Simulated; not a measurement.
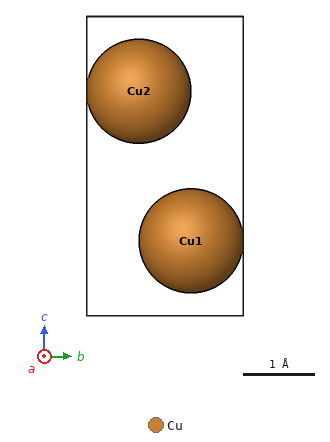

Figure 1. The input geometry (spheres-only view of the cell of the calculation, along the a axis; atoms are numbered from 1 in the order of the input).

# Single-point calculation of Cu

System: Cu (P6₃/mmc, 2 atoms in the cell).
Method: DFT, PBE, all-electron LAPW, scalar-relativistic, no spin polarisation.

It belongs to a series of runs on one base structure; here: methfessel_paxton smearing of 0.2 eV. Figures and captions count atoms from 1; the log counts them from 0 in places.

### Input
```yaml
crystal:
  lattice:
    - [2.5562755645, 0.0, 0.0]
    - [-1.2781377822, 2.2137995779, 0.0]
    - [0.0, 0.0, 4.2272130168]
  atoms:
    - { symbol: Cu, position: [0.3333333333, 0.6666666667, 0.25] }
    - { symbol: Cu, position: [0.6666666667, 0.3333333333, 0.75] }
kpoints:
  mp_grid: { grid: [17, 17, 9] }
scf:
  occupations: { method: methfessel_paxton, width: 0.2 }
hamiltonian:
  xc: pbe
  pseudopotentials: { kind: all_electron, lapw: { basis_error: 0.00025 } }
output:
  forces: true
  stress: true
  eigenvalues: true
```

Machine: 1 thread of Arm Neoverse V1, 24 GiB of memory available, shared host.

Run as:
```bash
dft run input.yaml --threads 1 --pin off --max-ram 2048MiB --backend cpu --events-out ev --progress --plain --runs-dir out
```

### The program's output
```
LAPW: plane waves up to 9.454 Å⁻¹, error target 2.5e-4 eV per atom; small_component_spin mean_spin; Cu in spheres of 1.278 Å, 19 of its electrons in bands, Dirac shells [] (how accurate: hamiltonian.pseudopotentials.lapw.basis_error, Limitations)
Engine: dft, aarch64-unknown-linux-gnu
Pseudopotentials: kind: all_electron
Pseudopotential: Cu, LAPW, valence charge 19, lapw/all_electron/scalar/gaussian/Cu, Koelling and Harmon's equation, gaussian nucleus
Functional definition: PBE
  parameter kappa = 0.804
  parameter beta = 0.06672455060314922
  exchange = pbe_x(kappa = kappa, mu = beta*pi^2/3)
  correlation = pbe_c(beta = beta)
Crystal: 2 atoms, lattice volume = 23.922 Å³
Basis set: ecut = 340.51988029338315 eV, 337 PW (Γ), exchange–correlation at level 2
Bands: 23, of which v1, the nominal top of the filled ones, is band 19 counted from 1 (18 counted from 0)
Symmetry: 24 space group operations
Space group: P63/mmc (ITA 194), of the structure as read, at distance tolerance 2.9e-5 Å
k-points: 165 of 2601
Non-local potential: Cu, projectors of the file, none
Initial density: superposition of atomic densities (chi_scale 0.1, normalization cell)
Initial wavefunctions: plane waves of lowest kinetic energy (no species holds an atomic orbital)
Functional: x = pbe(κ = 0.804, μ = 0.2195149727645171), c = pbe(β = 0.06672455060314922)
iter 1 solved again at ethr=6.21e-4 eV; its pass at ethr=1.00e-1 eV (dr2=2.36e-1 eV) is discarded
SCF iter   1: F=—  HF=-90070.325917 eV  |F-HF|=—  |Δ(HF+E_count)|=         —  Δρ=4.57e-2  dr2=2.37e-1  ethr=6.21e-4  ⟨swp⟩=2.5  Hψ=26641  notcnv=0
preconditioner: auto → none  [metal: Δε(μ)=0.062 eV  Ē_g=9.793 eV  σ=0.200 eV  W_gap=0.26  n_scr=8 (ndim 8)  ℏωp=35.6 eV  f_vac=0.000  D(μ)=0.68/eV (n_scr^D=2)  sad-step TF]
SCF iter   2: F=—  HF=-90071.845702 eV  |F-HF|=—  |Δ(HF+E_count)|=    1.52e0  S|Δr|=    0.00e0  Δρ=2.14e-2  dr2=3.98e-2  ethr=6.21e-4  ⟨swp⟩=3.0  Hψ=13422  notcnv=0
iter 3 solved again at ethr=2.21e-6 eV; its pass at ethr=1.05e-4 eV (dr2=8.41e-4 eV) is discarded
SCF iter   3: F=—  HF=-90068.741038 eV  |F-HF|=—  |Δ(HF+E_count)|=    3.10e0  S|Δr|=    0.00e0  Δρ=2.20e-3  dr2=8.42e-4  ethr=2.21e-6  ⟨swp⟩=2.1  Hψ=20985  notcnv=0
SCF iter   4: F=—  HF=-90068.583243 eV  |F-HF|=—  |Δ(HF+E_count)|=   1.58e-1  S|Δr|=    0.00e0  Δρ=5.33e-3  dr2=3.37e-3  ethr=2.21e-6  ⟨swp⟩=3.0  Hψ=12731  notcnv=0
SCF iter   5: F=—  HF=-90068.568702 eV  |F-HF|=—  |Δ(HF+E_count)|=   1.45e-2  S|Δr|=    0.00e0  Δρ=8.02e-4  dr2=7.85e-5  ethr=2.21e-6  ⟨swp⟩=3.0  Hψ=12470  notcnv=0
SCF iter   6: F=—  HF=-90068.568499 eV  |F-HF|=—  |Δ(HF+E_count)|=   2.03e-4  S|Δr|=    0.00e0  Δρ=3.01e-5  dr2=1.11e-7  ethr=2.07e-7  ⟨swp⟩=2.0  Hψ=10896  notcnv=0
SCF iter   7: F=-90068.568499 eV  HF=-90068.568499 eV  |F-HF|=2.02e-8  |Δ(HF+E_count)|=   1.38e-7  S|Δr|=    0.00e0  Δρ=1.52e-6  dr2=3.95e-10  ethr=2.93e-10  ⟨swp⟩=2.9  Hψ=12072  notcnv=0
SCF 1 converged in 7 iterations: F = -90068.568499 eV  dr2 = 3.95e-10
```

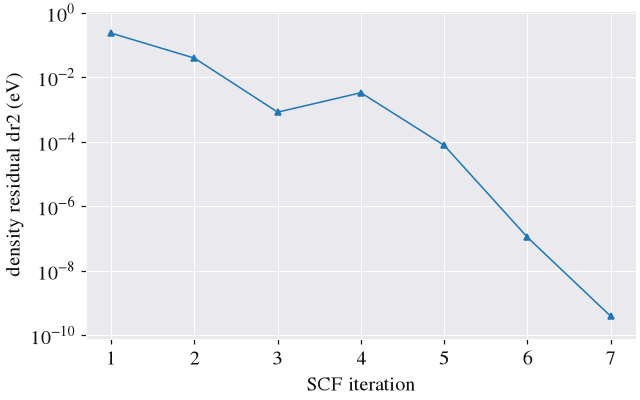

Figure 2. Convergence of the self-consistent field: density residual dr2 against the SCF iteration. The residual comes down, with one marked jump up, by a factor of about 4, at step 4.

```
SCF converged after 7 iterations
Stability not checked: this state was not tested for a lower state beside it, because cold or Methfessel-Paxton smearing, or corrected tetrahedra, fill the levels in a way that the test cannot read (fill_not_monotonic; see scf.lower_state_search)
Free energy (F): -90068.568499 eV
Harris-Foulkes:  -90068.568499 eV  (|F-HF|=2.02e-8)
Internal energy: -90068.568176 eV  (E = F + TS)
E sigma→0 (E₀):  -90068.568418 eV
Entropy (-TS):   -0.000323 eV (-0.161 meV/atom)
Fermi energy:    16.371817 eV
--- Per-component energies (eV) ---
  E_band       = -733.593559
  E_kinetic    = 91616.385178
  E_xc         = -3681.140475
  E_electrostatic = -178003.812879  (all electrons and nuclei)
  E_smearing   = -0.000323  (= −TS)
  E_closure    = 0.000000  (closes the sum)
  E_atoms      = -90061.064913  (free atoms, spherical and without spin; not in F)
  Σ components = -90068.568499   (vs F -90068.568499, Δ=0.00e0)
  Basis errors (estimates in eV, not in F): energy 5.0e-5 per atom: plane waves 4.6e-5 (2.3e-5 summed), levels above the bands 0.0e0, relativity 7.5e-9, radial functions 3.9e-6, core shells 1.3e-11; eigenvalues (radial functions only) 2.0e-7; not estimated: angular momenta, meshes, grids; target (lapw.basis_error) 2.5e-4; muffin-tin radii Cu 1.278 Å
--- Forces (eV/Å), atoms counted from 1 ---
  atom   1  Cu     0.00000000    -0.00000000     0.00000000
  atom   2  Cu    -0.00000000     0.00000000     0.00000000
  max |Σ_I F_I| component: 2.31e-18 eV/Å
--- Stress (GPa, compression-positive) ---
        0.011168      -0.000000       0.000000
       -0.000000       0.011168      -0.000000
        0.000000      -0.000000       0.026876
  P = ⅓ Tr σ = 0.0164 GPa (0.164 kbar)
--- Band table (eV; the first three rows and the last of 165) ---
  k-point 0: bands = ["-96.2028", "-96.1906", "-53.6106", "-53.5380", "-53.5380", "-53.5237", "-53.5237", "-53.5125", "7.0296", "11.2888", "13.3302", "13.4275", "13.4275", "13.6235", "13.6235", "13.9526", "13.9526", "14.6587", "14.6587", "15.2200", "19.8536", "37.7527", "38.1211"]
  k-point 1: bands = ["-96.2025", "-96.1909", "-53.6077", "-53.5375", "-53.5375", "-53.5241", "-53.5241", "-53.5154", "7.1392", "11.2141", "13.3097", "13.4103", "13.4103", "13.6038", "13.6038", "13.9976", "13.9976", "14.6519", "14.6519", "14.7289", "20.6320", "37.7625", "38.0988"]
  k-point 2: bands = ["-96.2014", "-96.1920", "-53.5992", "-53.5363", "-53.5363", "-53.5253", "-53.5253", "-53.5240", "7.4644", "10.9286", "13.2537", "13.3798", "13.3798", "13.5520", "13.5520", "13.8900", "14.1079", "14.1079", "14.6271", "14.6271", "22.3905", "35.3023", "37.8427"]
  k-point 164: bands = ["-96.1864", "-96.1863", "-53.6042", "-53.6033", "-53.5882", "-53.5838", "-53.5373", "-53.5363", "12.3677", "12.4370", "12.6823", "12.6869", "13.1018", "13.1285", "13.8705", "13.9799", "14.6772", "14.7040", "20.0157", "20.0377", "21.6955", "22.1995", "23.3244"]
```

### Summary

```tsv
quantity	value
outcome	converged
space group (tolerance 0.01 Å)	P6₃/mmc (194)
electrons in bands (core shells apart)	38
free energy	−90068.5685 eV
Fermi energy	16.372 eV
pressure	0.02 GPa
largest force (length of the vector)	under 0.001 eV/Å
wall time	40 s
peak memory	0.61 GiB
```
